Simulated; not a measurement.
# Emission and its phonon sideband, S = 33.9

A model of a colour centre with displaced harmonic modes; the modes are chosen for illustration and stand for no material. The left panel shows three vibrations and how strongly an electronic transition excites each, the right one the spectrum that follows, at 0 K and 400 K. The transition without any vibration lies at 1.990 eV (dashed).

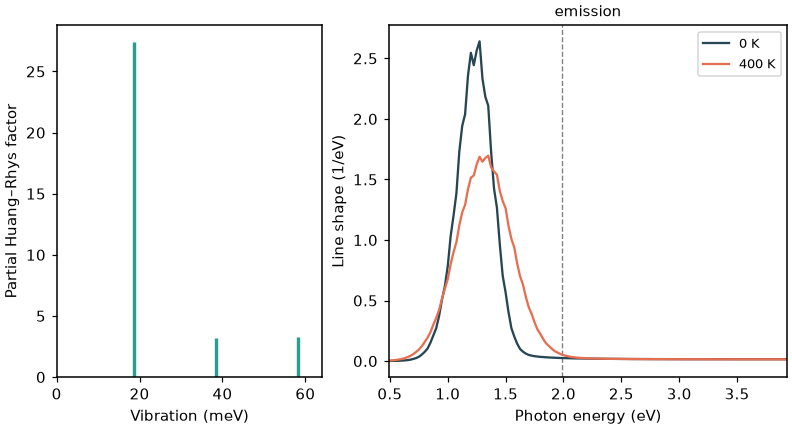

The Huang–Rhys factors add up to 33.90, the mean number of quanta that the transition leaves behind at low temperature. The mode at 18.6 meV carries the largest part of the relaxation energy, which is 0.83 eV in all. At absolute zero the zero-phonon line has a share exp(−33.90) = 1.9 × 10⁻¹⁵ of the line shape, before the factor of the photon energy that emission and absorption add, so the spectrum is all sideband. From 0 K to 400 K the emission's width at half height goes from 325 to 525 meV.

Values given without a source come from calculations.

The run (sum-sidebands (post-processing)) took 1.2 s on 1 thread of Arm Neoverse N1, shared host.
